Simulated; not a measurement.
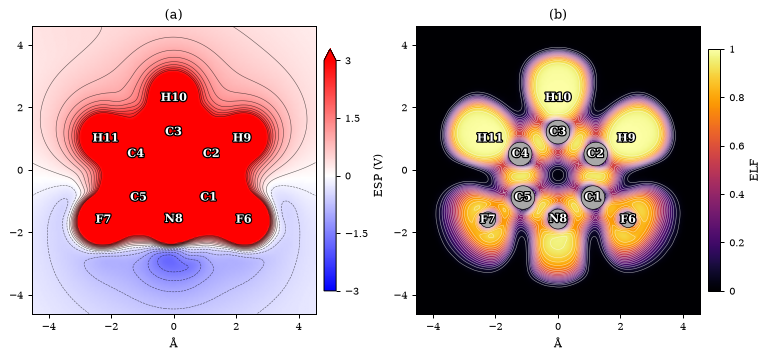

The picture shows: C$_{5}$H$_{3}$F$_{2}$N (SMILES Fc1cccc(F)n1). (a) molecular electrostatic potential; (b) electron localisation function on the molecular plane. Grey discs cover the atomic cores in the ELF map.

Geometry: r2SCAN-D4/def2-SVP.

The calculation used isolated molecule in a Gaussian basis; Kohn-Sham density functional theory, functional PBE0.

```xyz
11

C    -0.8601    0.9374    0.1561
C    -1.4942    2.1292    0.5111
C    -1.2675    3.2271   -0.3219
C    -0.4422    3.0932   -1.4406
C     0.1159    1.8318   -1.6547
F    -1.0445   -0.1370    0.9177
F     0.9091    1.6533   -2.7069
N    -0.0772    0.7776   -0.8901
H    -2.1291    2.1771    1.3973
H    -1.7354    4.1898   -0.0985
H    -0.2308    3.9166   -2.1246
```

**Read the bonding off the picture.**

The plane passes through C, F, N and H nuclei.
C–N (1.32 Å): the ELF peaks at about 0.90 between the atoms, as expected for a covalent bond.
C–F (1.33 Å): the ELF peaks at about 0.85 between the atoms, as expected for a shared but strongly polarised pair.
C–C (1.40 Å): the ELF peaks at about 0.95 between the atoms (localised, covalent bonding).
C–H (1.09 Å): the ELF climbs to about 1 towards the hydrogen, as it does in any bond to H; a covalent bond by its length.
The ELF also peaks beside N8, F7 and F6, away from the bonds: lone-pair regions.
Outside the dense part of the molecule the potential is most negative (−1.8 V) near N8.

Time and hardware: the run behind this (11 atoms in its input) took 6.3 s of wall time on 2 threads of Intel Xeon 6975P-C (Granite Rapids). Launch command: `dft run input.yaml --threads 2 --pin off --max-ram 5220MiB --events-out events.jsonl --progress --plain --runs-dir runs`. The host was shared, so the time is rough. The program was a development build.
